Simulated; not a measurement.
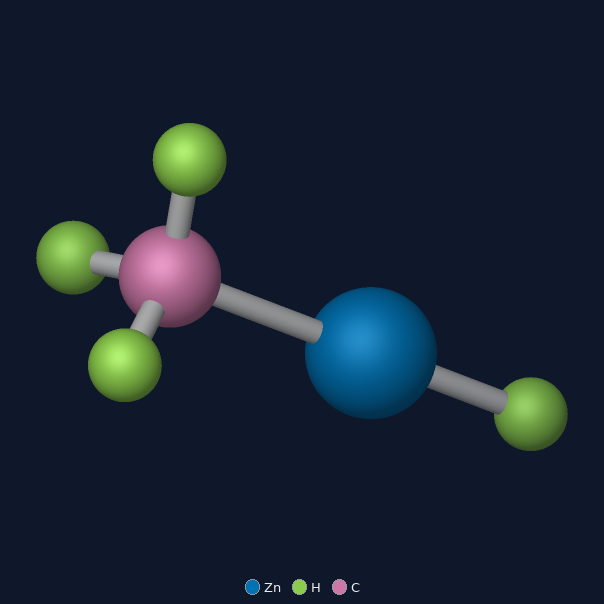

Computed geometry: PBE0-D4/def2-TZVP optimisation. Level of theory: RKS PBE0-D4/def2-TZVP.

Q: Estimate the harmonic zero-point energy.

A: 108.3 kJ/mol.

Q: What is the dipole moment?

A: 0.49 D.

Time and hardware: a run of the PBE0-D4/def2-TZVP vibrational analysis behind this (6 atoms in its input) took 22 s (wall time) on 4 threads of Arm Neoverse V2. The host was shared, so the time is rough. The program was a development build.
